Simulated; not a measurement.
**CmI₃: density, localisation and related maps**

The calculation's input:

```
crystal:
  lattice:
    - [6.1495395414, 0.0, 0.0]
    - [0.0, 6.1495395414, 0.0]
    - [0.0, 0.0, 6.1495395414]
  atoms:
    - { symbol: Cm, position: [0.0, 0.0, 0.0], spin: 7.39 }
    - { symbol: I, position: [0.5, 0.0, 0.0] }
    - { symbol: I, position: [0.0, 0.0, 0.5195136561] }
    - { symbol: I, position: [0.0, 0.5, 0.0] }
basis:
  ecutwfc: 420
  ecutrho_ratio: 4
kpoints:
  mp_grid: { grid: [4, 4, 4] }
hamiltonian:
  xc: pbe
scf:
  occupations: { method: gaussian, width: 0.05 }
  lower_state_search: "off"
output:
  forces: true
  stress: true
  eigenvalues: true
  populations: true
  write_density: true
  write_potential: true
  elf: true
  volumetric_format: npy
magnetization:
  spin_polarized: true
checkpoint:
  read: start.run
  write: ck
  compress: false
  write_wavefunctions: false
  write_every: 100000
```

Run with:

```sh
dft run input.yaml --threads 2 --pin off --max-ram 3072MiB --backend cpu --events-out ev --progress --plain --runs-dir out
```

Below, planes, directions and counts refer to the conventional cell (a = 6.15 Å, b = 6.15 Å, c = 6.15 Å, α = 90.00°, β = 90.00°, γ = 90.00°).

Space group P4mm; started from the ReO3 prototype, which need not be the ambient phase; changed on purpose from its base cell (atom 3 (I) moved 0.12 A along z); not relaxed (largest force 0.5 eV/Å); the SCF solution may not be the lowest one; no Hubbard U on the f states and no spin–orbit coupling; spin-polarised.

The calculation used DFT PBE, scalar-relativistic, plane waves, PAW.

Core electrons are frozen (PAW), and the valence fields are smoothed inside the atomic spheres.

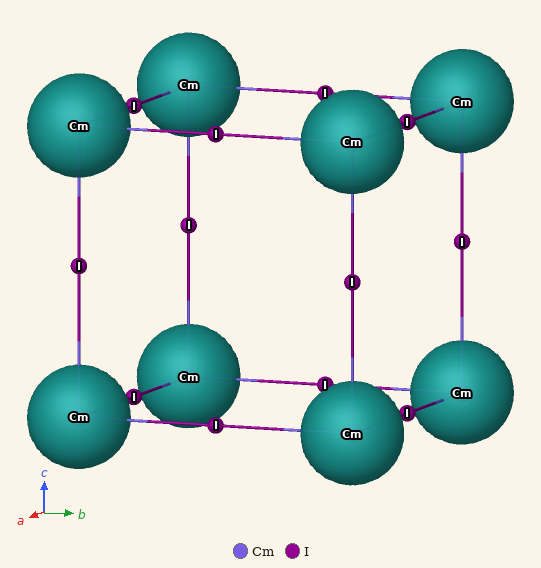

Figure 1. Isosurfaces of the spin density at +0.15 (teal) and −0.15 e/Å³ (pink), seen slightly off an axis. Sticks mark near contacts.

Question: Which atoms carry the moments, and with what signs?

Answer: The largest spin moments sit on Cm: +6.7 μB in one cell of 4 atoms: parallel main moments, as the calculation's own cell holds one site of this kind. The cell of the calculation (4 atoms) carries 7.0 μB of net spin moment. Only one sign reaches the isovalue.

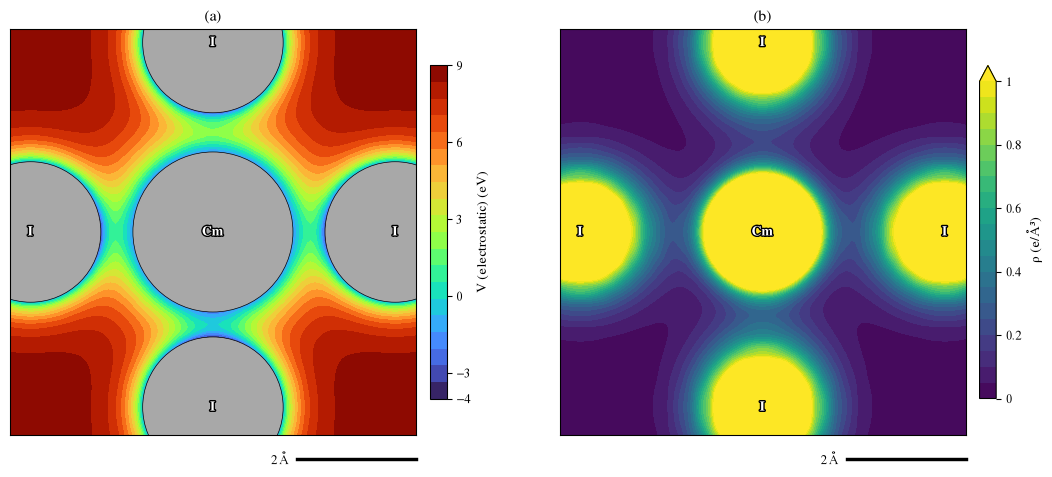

Figure 2. (a) electrostatic potential energy of an electron; (b) valence charge density (pseudo) on the (100) plane of the conventional cell. Grey discs cover the atomic cores in the potential map.

Question: Read the bonding off the picture.

Answer: The section cuts through Cm and I sites. Cm–I (2.95 Å): the density is about 0.33 e/Å³ at the midpoint. Cm–I (3.07 Å): ρ at the midpoint is about 0.26 e/Å³. Cm–I (3.19 Å): ρ is about 0.21 e/Å³ halfway. Between the atoms the lowest density in this plane is 0.003 e/Å³. Outside the cores the potential energy rises away from the atoms and is highest about 3.0 Å from the nearest atoms; its zero is arbitrary.

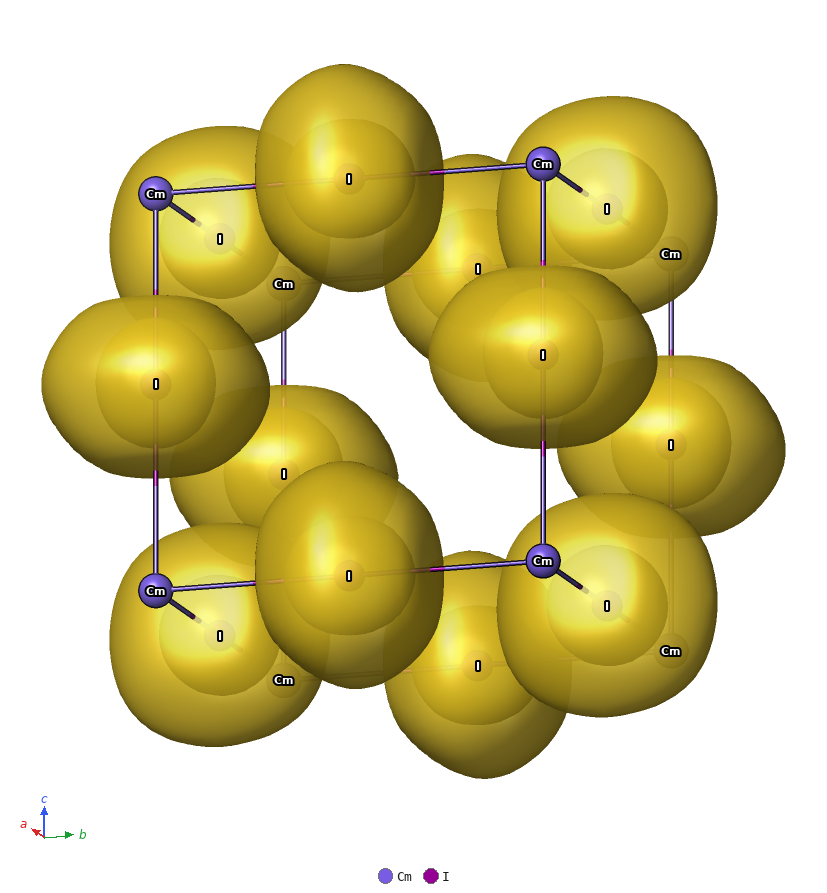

Figure 3. Isosurface of the ELF at 0.65 (yellow), seen at an oblique angle. Core shells and regions of very low density are left out. Sticks mark near contacts.

Question: What do the ELF domains correspond to?

Answer: The surface consists of three regions wrapped around I (the valence shell of each), counted in one cell of 4 atoms. Any copies at cell faces, edges or corners count once. Profiles from the grid: Cm–I (2.95 Å): the ELF is about 0.30 at the midpoint and 0.20 at its lowest between the atoms; no localised pair shows between them. Cm–I (3.07 Å): the ELF is about 0.30 at the midpoint and 0.20 at its lowest between the atoms; no localised pair shows between them.

A run of the PBE single point behind this (4 atoms in its input) took 18 s of wall time on 2 threads of Arm Neoverse V2, with a peak memory of 0.63 GiB. The host was shared with other jobs. The program was a development build.
